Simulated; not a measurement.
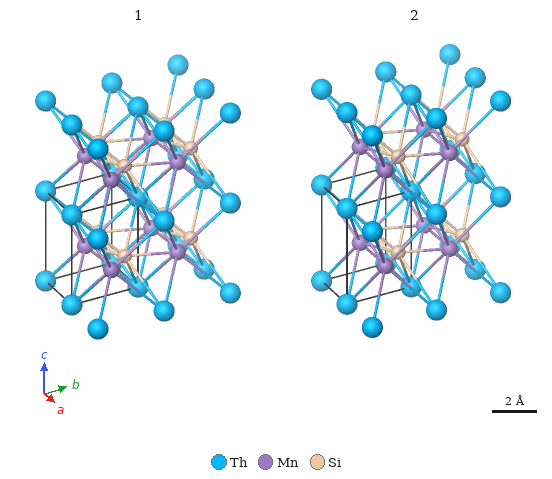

Two geometries of solid ThMnSi (built on the BaPtSb type) (coarse preliminary run), drawn at one scale. One is the start of a relaxation, the other its converged end. Style: ball-and-stick. Shown: the cell of the calculation, repeated 2 × 2 × 2 with one cell outlined, slightly off an axis.

Computed with an electronic-structure code, DFT PBEsol, scalar-relativistic, plane waves, PAW. (plane-wave cutoff 420 eV; k-point mesh 6 × 6 × 4; occupations gaussian; smearing width 0.05 eV; collinear spin; cell relaxed at fixed volume; force threshold 0.04 eV/Å; at most 40 steps)

Q: Which geometry has the lower energy?

A: Structure 1 is the relaxed one. The atoms keep their places relative to the cell (all moves are under 0.005 Å). The drawn cell changes at constant volume: a = b 4.273 → 4.410 Å (+3.2 %), c 4.602 → 4.321 Å (−6.1 %). Some distances before and after: Mn–Si 2.467 → 2.546 Å, Mn–Th 3.373 → 3.339 Å, Si–Th 3.373 → 3.339 Å. The space group stays P-6m2 (No. 187). The energy falls by 28.0 meV per atom in 3 accepted moves (4 points after the start). All forces vanish by symmetry, so only the cell relaxes. Pressure: −11.58 GPa at the start and −13.64 GPa at the end. At 1 point the geometry stayed and the basis and grid were re-selected for the new cell (energy shift of 0.1 meV per atom at most each time).

The PBEsol fixed-volume relaxation behind this (3 atoms in its input) took 13 s (wall time) on 4 threads of Arm Neoverse V2, with a peak memory of 0.47 GiB. Command: `dft run input.yaml --threads 4 --pin off --max-ram 4096MiB --backend cpu --events-out ev --progress --plain --runs-dir out`. The host was shared, and the program was a development build.
